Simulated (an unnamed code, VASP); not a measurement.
# Ge (Ge(110)): VASP beside the unnamed code

Wanted: the spread between two codes on one cell, functional and k mesh. The structure shown is the end of the VASP relaxation below.

Method: plane waves, with VASP 6.6.1 beside it; single point at PBEsol, in the unnamed code.

**1. Starting point**

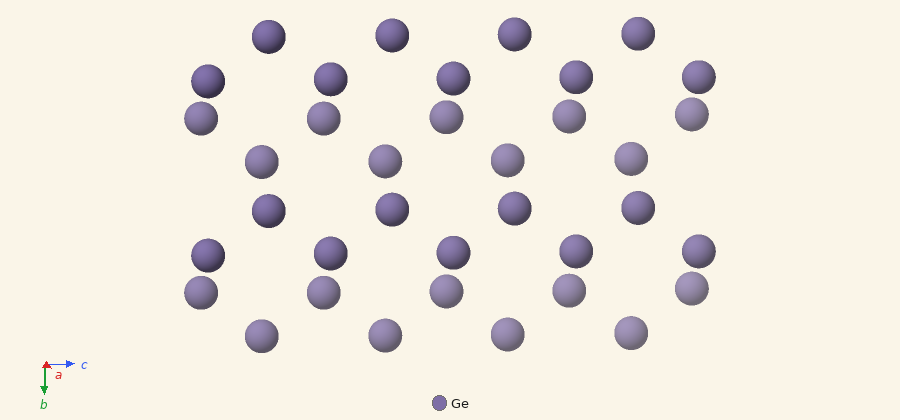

The starting structure, seen from the side, with the c axis across the page (germanium purple). 1×2×1 cells are drawn.

The cell holds 18 atoms: 18 Ge. Cell: a = 4.036 Å, b = 5.708 Å, c = 32.145 Å, α = 90.0°, β = 90.0°, γ = 90.0°. It derives from Ge. As first built, before any earlier steps moved the atoms: 9 layers, cut at this functional's lattice. Vacuum lies along c.

**2. VASP: relaxation, PBEsol**

This run makes the geometry at which the two programs are then compared.

Lines of VASP's logs that name or quote its potential files are left out.

INCAR

```
SYSTEM = Ge
PREC = Normal
ENCUT = 320
EDIFF = 1E-05
NELM = 120
ISMEAR = 0
SIGMA = 0.03
LREAL = Auto
ALGO = Fast
GGA = PS
NBANDS = 54
LORBIT = 11
LWAVE = .FALSE.
LCHARG = .FALSE.
KPAR = 2
NCORE = 2
IBRION = 2
NSW = 60
ISIF = 2
EDIFFG = -0.03
POTIM = 0.4
MAXMIX = 40
IDIPOL = 3
LDIPOL = .TRUE.
DIPOL = 0.5 0.5 0.5
```

POSCAR

```
Ge
1.0
    4.0362870351      0.0000000000      0.0000000000
    0.0000000000      5.7081718666      0.0000000000
    0.0000000000      0.0000000000     32.1451481402
Ge
18
Direct
    0.7500000000      0.3750000000      0.7511288500
    0.2500000000      0.6250000000      0.7511288500
    0.2500000000      0.8750000000      0.6883466400
    0.7500000000      0.1250000000      0.6883466400
    0.7500000000      0.3750000000      0.6255644200
    0.2500000000      0.6250000000      0.6255644200
    0.2500000000      0.8750000000      0.5627822100
    0.7500000000      0.1250000000      0.5627822100
    0.7500000000      0.3750000000      0.5000000000
    0.2500000000      0.6250000000      0.5000000000
    0.2500000000      0.8750000000      0.4372177900
    0.7500000000      0.1250000000      0.4372177900
    0.7500000000      0.3750000000      0.3744355800
    0.2500000000      0.6250000000      0.3744355800
    0.2500000000      0.8750000000      0.3116533600
    0.7500000000      0.1250000000      0.3116533600
    0.7500000000      0.3750000000      0.2488711500
    0.2500000000      0.6250000000      0.2488711500
```

KPOINTS

```
Automatic mesh
0
Gamma
6 4 1
0 0 0
```

The projector-augmented-wave data sets are Ge (PBE family, release 64).

Run with:

```bash
$ mpirun -np 4 vasp_std
```

Numbers of over 12 decimals in the logs are rounded to 6 here.

Output:

```text
[banner, memory and clock lines left out]
running    4 mpi-ranks, on    1 nodes
 distrk:  each k-point on    2 cores,    2 groups
 distr:  one band on    2 cores,    1 groups

 POSCAR found type information on POSCAR Ge
 POSCAR found :  1 types and      18 ions
|                                                                             |
|               ----> ADVICE to this user running VASP <----                  |
|                                                                             |
|     You enforced a specific xc type in the INCAR file but a different       |
|     [... a line on the potential file left out ...]
|     I HOPE YOU KNOW WHAT YOU ARE DOING!                                     |
|                                                                             |

 LDA part: xc-table for (Slater+PW92), standard interpolation
 POSCAR, INCAR and KPOINTS ok, starting setup
 FFT: planning ... GRIDC
 FFT: planning ... GRID_SOFT
 FFT: planning ... GRID
 WAVECAR not read
 entering main loop
       N       E                     dE             d eps       ncg     rms          rms(c)
DAV:   1     0.277250992529E+03    0.27725E+03   -0.18470E+04  1296   0.689E+02
DAV:   2    -0.528522654490E+02   -0.33010E+03   -0.31813E+03  1712   0.147E+02
DAV:   3    -0.840925038004E+02   -0.31240E+02   -0.30632E+02  1608   0.475E+01
DAV:   4    -0.850864277626E+02   -0.99392E+00   -0.98871E+00  1744   0.899E+00
DAV:   5    -0.851097882053E+02   -0.23360E-01   -0.23335E-01  1696   0.130E+00    0.853E+00
RMM:   6    -0.844018516759E+02    0.70794E+00   -0.39229E-01  1296   0.146E+00    0.508E+00
RMM:   7    -0.843727220694E+02    0.29130E-01   -0.79642E-01  1308   0.209E+00    0.149E+00
RMM:   8    -0.840300681209E+02    0.34265E+00   -0.17238E-01  1324   0.100E+00    0.359E-01
RMM:   9    -0.840347651896E+02   -0.46971E-02   -0.30873E-02  1343   0.445E-01    0.149E-01
RMM:  10    -0.840345107214E+02    0.25447E-03   -0.47218E-03  1418   0.191E-01    0.693E-02
RMM:  11    -0.840352255927E+02   -0.71487E-03   -0.91654E-04  1330   0.871E-02    0.320E-02
RMM:  12    -0.840356984335E+02   -0.47284E-03   -0.75791E-04  1302   0.589E-02    0.188E-02
RMM:  13    -0.840361272320E+02   -0.42880E-03   -0.38796E-04  1234   0.362E-02    0.108E-02
RMM:  14    -0.840362962040E+02   -0.16897E-03   -0.99061E-05  1080   0.196E-02    0.539E-03
RMM:  15    -0.840363988432E+02   -0.10264E-03   -0.41167E-05   952   0.119E-02    0.302E-03
RMM:  16    -0.840364400829E+02   -0.41240E-04   -0.11549E-05   880   0.614E-03    0.203E-03
RMM:  17    -0.840364832532E+02   -0.43170E-04   -0.65698E-06   736   0.443E-03    0.123E-03
RMM:  18    -0.840365101771E+02   -0.26924E-04   -0.30865E-06   551   0.304E-03    0.706E-04
RMM:  19    -0.840365344355E+02   -0.24258E-04   -0.79006E-07   475   0.254E-03    0.340E-04
RMM:  20    -0.840365511381E+02   -0.16703E-04   -0.13116E-06   473   0.258E-03    0.186E-04
RMM:  21    -0.840365546639E+02   -0.35258E-05   -0.37114E-07   424   0.222E-03
   1 F= -.84036555E+02 E0= -.84033898E+02  d E =-.840366E+02
[...]
2 F= -.84048032E+02 E0= -.84045328E+02  d E =-.114776E-01
[...]
3 F= -.84056534E+02 E0= -.84053794E+02  d E =-.199793E-01
[...]
4 F= -.84058771E+02 E0= -.84056151E+02  d E =-.223732E-02
[...]
5 F= -.84059161E+02 E0= -.84056577E+02  d E =-.262686E-02
 curvature:  -1.37 expect dE=-0.699E-03 dE for cont linesearch -0.111E-05
 trial: gam= 0.12920 g(F)=  0.510E-03 g(S)=  0.000E+00 ort = 0.469E-04 (trialstep = 0.155E+01)
 search vector abs. value=  0.567E-03
 bond charge predicted
       N       E                     dE             d eps       ncg     rms          rms(c)
DAV:   1    -0.840597147544E+02   -0.55761E-03   -0.11539E-02  1426   0.329E-01    0.335E-02
RMM:   2    -0.840597954664E+02   -0.80712E-04   -0.79878E-04  1297   0.824E-02    0.501E-02
RMM:   3    -0.840597982223E+02   -0.27559E-05   -0.15008E-04  1297   0.351E-02    0.223E-02
RMM:   4    -0.840597739654E+02    0.24257E-04   -0.57677E-05  1176   0.202E-02    0.548E-03
RMM:   5    -0.840597889511E+02   -0.14986E-04   -0.86857E-06   831   0.828E-03    0.282E-03
RMM:   6    -0.840597891757E+02   -0.22456E-06   -0.16415E-06   594   0.398E-03
   6 F= -.84059789E+02 E0= -.84057251E+02  d E =-.628366E-03
 trial-energy change:   -0.000628  1 .order   -0.000617   -0.000797   -0.000437
 step:   3.4214(harm=  3.4214)  dis= 0.00437  next Energy=   -84.060043 (dE=-0.882E-03)
 reached required accuracy - stopping structural energy minimisation
```

OUTCAR, selected parts (step 2):

```text
ion  position               nearest neighbor table
   1  0.750  0.375  0.751-   4 2.47   2 2.47   2 2.47
   2  0.250  0.625  0.751-   3 2.47   1 2.47   1 2.47
   3  0.250  0.875  0.688-   2 2.47   4 2.47   4 2.47   6 2.47
   4  0.750  0.125  0.688-   1 2.47   3 2.47   3 2.47   5 2.47
   5  0.750  0.375  0.626-   8 2.47   6 2.47   6 2.47   4 2.47
   6  0.250  0.625  0.626-   7 2.47   5 2.47   5 2.47   3 2.47
   7  0.250  0.875  0.563-   6 2.47  10 2.47   8 2.47   8 2.47
   8  0.750  0.125  0.563-   5 2.47   9 2.47   7 2.47   7 2.47
   9  0.750  0.375  0.500-   8 2.47  12 2.47  10 2.47  10 2.47
  10  0.250  0.625  0.500-   7 2.47  11 2.47   9 2.47   9 2.47
  11  0.250  0.875  0.437-  10 2.47  14 2.47  12 2.47  12 2.47
  12  0.750  0.125  0.437-   9 2.47  13 2.47  11 2.47  11 2.47
  13  0.750  0.375  0.374-  12 2.47  14 2.47  14 2.47  16 2.47
  14  0.250  0.625  0.374-  11 2.47  13 2.47  13 2.47  15 2.47
  15  0.250  0.875  0.312-  18 2.47  16 2.47  16 2.47  14 2.47
  16  0.750  0.125  0.312-  17 2.47  15 2.47  15 2.47  13 2.47
  17  0.750  0.375  0.249-  16 2.47  18 2.47  18 2.47
  18  0.250  0.625  0.249-  15 2.47  17 2.47  17 2.47

  LATTYP: Found a simple orthorhombic cell.
 ALAT       =     4.0362870351
 B/A-ratio  =     1.4142135624
 C/A-ratio  =     7.9640391926

 Subroutine GETGRP returns: Found  8 space group operations
 (whereof  4 operations were pure point group operations)

The static configuration has the point symmetry C_2h.
 The point group associated with its full space group is D_2h.

 Found     12 irreducible k-points:

   k-points           NKPTS =     12   k-points in BZ     NKDIM =     12   number of bands    NBANDS=     54

   dimension x,y,z NGX =    18 NGY =   28 NGZ =  144
   dimension x,y,z NGXF=    36 NGYF=   56 NGZF=  288

   ENCUT  =  320.0 eV  23.52 Ry    4.85 a.u.   5.89  8.33 46.89*2*pi/ulx,y,z

   NELECT =      72.0000    total number of electrons

 k-points in reciprocal lattice and weights: Automatic mesh
   0.00000000  0.00000000  0.00000000       0.042
   0.16666667  0.00000000  0.00000000       0.083
   0.33333333  0.00000000  0.00000000       0.083
   0.50000000  0.00000000  0.00000000       0.042
   0.00000000  0.25000000  0.00000000       0.083
   0.16666667  0.25000000  0.00000000       0.167
   0.33333333  0.25000000  0.00000000       0.167
   0.50000000  0.25000000  0.00000000       0.083
   0.00000000  0.50000000  0.00000000       0.042
   0.16666667  0.50000000  0.00000000       0.083
   0.33333333  0.50000000  0.00000000       0.083
   0.50000000  0.50000000  0.00000000       0.042

 dipolmoment           0.000000      0.000000     -0.000000 electrons x Angstroem

 average (electrostatic) potential at core
       1 -36.3631       2 -36.3631       3 -36.6226       4 -36.6226       5 -36.6703
       6 -36.6703       7 -36.6556       8 -36.6556       9 -36.6770      10 -36.6770
      11 -36.6556      12 -36.6556      13 -36.6703      14 -36.6703      15 -36.6226
      16 -36.6226      17 -36.3631      18 -36.3631

 E-fermi :  -0.3281

 k-point     1 :       0.0000    0.0000    0.0000
  band No.  band energies     occupation
    ...
     29      -1.5056      2.00000
     30      -1.0960      2.00000
     31      -1.0284      2.00000
     32      -1.0019      2.00000
     33      -0.5788      2.00000
     34      -0.2699      0.00609
     35      -0.1625      0.00000
     36      -0.1170      0.00000
     37       0.0824      0.00000
     38       0.4950      0.00000
    ...

 k-point     2 :       0.1667    0.0000    0.0000
  band No.  band energies     occupation
    ...
     32      -1.6473      2.00000
     33      -1.3352      2.00000
     34      -1.1781      2.00000
     35      -0.4598      2.00000
     36      -0.4022      1.99952
     37       0.0219      0.00000
     38       0.5926      0.00000
     39       1.4148      0.00000
     40       1.5089      0.00000
     41       1.5699      0.00000
    ...

 k-point     3 :       0.3333    0.0000    0.0000
  band No.  band energies     occupation
    ...
     32      -2.4505      2.00000
     33      -2.2284      2.00000
     34      -1.5617      2.00000
     35      -0.8036      2.00000
     36      -0.7250      2.00000
     37      -0.0432      0.00000
     38       0.2340      0.00000
     39       0.7108      0.00000
     40       0.8511      0.00000
     41       1.4416      0.00000
    ...

  Total        0.1509418     -1.2503680      0.9668349      0.0000000      0.0000000      0.0000000
  in kB        0.3265318     -2.7049168      2.0915506      0.0000000      0.0000000      0.0000000
  external PRESSURE =      -0.0956114 kB  Pullay stress =       0.0000000 kB

  energy-cutoff  :      320.00
  volume of cell :      740.62
      direct lattice vectors                 reciprocal lattice vectors
     4.036287035  0.000000000  0.000000000     0.247752450  0.000000000  0.000000000
     0.000000000  5.708171867  0.000000000     0.000000000  0.175187437  0.000000000
     0.000000000  0.000000000 32.145148140     0.000000000  0.000000000  0.031108894

 POSITION                                       TOTAL-FORCE (eV/Angst)
 -----------------------------------------------------------------------------------
      3.02722      2.16947     24.14176         0.000000     -0.006551      0.017240
      1.00907      3.53870     24.14176        -0.000000      0.006551      0.017240
      1.00907      4.98029     22.14819        -0.000000      0.009245      0.020655
      3.02722      0.72788     22.14819        -0.000000     -0.009245      0.020655
      3.02722      2.13557     20.10966         0.000000     -0.001965      0.024886
      1.00907      3.57260     20.10966        -0.000000      0.001965      0.024886
      1.00907      4.99278     18.08526        -0.000000     -0.002370      0.003695
      3.02722      0.71539     18.08526        -0.000000      0.002370      0.003695
      3.02722      2.14435     16.07257        -0.000000     -0.004375      0.000000
      1.00907      3.56383     16.07257        -0.000000      0.004375      0.000000
      1.00907      4.99278     14.05988        -0.000000     -0.002370     -0.003695
      3.02722      0.71539     14.05988        -0.000000      0.002370     -0.003695
      3.02722      2.13557     12.03549        -0.000000     -0.001965     -0.024886
      1.00907      3.57260     12.03549        -0.000000      0.001965     -0.024886
      1.00907      4.98029      9.99695         0.000000      0.009245     -0.020655
      3.02722      0.72788      9.99695         0.000000     -0.009245     -0.020655
      3.02722      2.16947      8.00339         0.000000     -0.006551     -0.017240
      1.00907      3.53870      8.00339        -0.000000      0.006551     -0.017240
 -----------------------------------------------------------------------------------
    total drift:                                0.000000      0.000000     -0.000000

  FREE ENERGIE OF THE ION-ELECTRON SYSTEM (eV)
  ---------------------------------------------------
  free  energy   TOTEN  =       -84.0597891757 eV

  energy  without entropy=      -84.0547123464  energy(sigma->0) =      -84.05725076

 reached required accuracy - stopping structural energy minimisation

 vacuum level on the upper side and lower side of the slab         4.421         4.421

 total charge
# of ion       s       p       d       tot
------------------------------------------
    1        1.194   1.114   0.045   2.353
    2        1.194   1.114   0.045   2.353
    3        1.165   1.179   0.059   2.403
    4        1.165   1.179   0.059   2.403
    5        1.155   1.205   0.057   2.416
    6        1.155   1.205   0.057   2.416
    7        1.147   1.224   0.057   2.427
    8        1.147   1.224   0.057   2.427
    9        1.143   1.228   0.058   2.430
   10        1.143   1.228   0.058   2.430
   11        1.147   1.224   0.057   2.427
   12        1.147   1.224   0.057   2.427
   13        1.155   1.205   0.057   2.416
   14        1.155   1.205   0.057   2.416
   15        1.165   1.179   0.059   2.403
   16        1.165   1.179   0.059   2.403
   17        1.194   1.114   0.045   2.353
   18        1.194   1.114   0.045   2.353
--------------------------------------------------
tot         20.930  21.345   0.984  43.260

[... 3 further parts left out ...]
```

CONTCAR:

```
Ge
   1.00000000000000
     4.0362870351000000    0.0000000000000000    0.0000000000000000
     0.0000000000000000    5.7081718665999999    0.0000000000000000
     0.0000000000000000    0.0000000000000000   32.1451481401999999
  Ge
    18
Direct
     0.7500000000000000    0.3800643978493120    0.7510233746621600
     0.2500000000000000    0.6199356021506879    0.7510233746621600
     0.2500000000000000    0.8724849310296089    0.6890057943104804
     0.7500000000000000    0.1275150689703911    0.6890057943104804
     0.7500000000000000    0.3741256575168312    0.6255892287386113
     0.2500000000000000    0.6258743424831689    0.6255892287386113
     0.2500000000000000    0.8746726053003971    0.5626125670066678
     0.7500000000000000    0.1253273946996028    0.5626125670066678
     0.7500000000000000    0.3756626118762905    0.5000000000000000
     0.2500000000000000    0.6243373881237096    0.5000000000000000
     0.2500000000000000    0.8746726053003971    0.4373874329933322
     0.7500000000000000    0.1253273946996028    0.4373874329933322
     0.7500000000000000    0.3741256575168312    0.3744107712613887
     0.2500000000000000    0.6258743424831689    0.3744107712613887
     0.2500000000000000    0.8724849310296089    0.3109942056895196
     0.7500000000000000    0.1275150689703911    0.3109942056895196
     0.7500000000000000    0.3800643978493120    0.2489766253378400
     0.2500000000000000    0.6199356021506879    0.2489766253378400
```

(Part 1 of 2 ends here.)

[Lines on the potential files, build, host, timing and source positions are cut from VASP's logs without a mark.]

[Logs are printed without paths, hosts, clocks, repeated set-up lines and the standing remarks that a program may print on its own settings, such as how far it seeks lower states.]

[Hosts, paths, dates, database ids (printed as entryN), source tags and the programs' standing remarks are cut or masked in the printed files.]
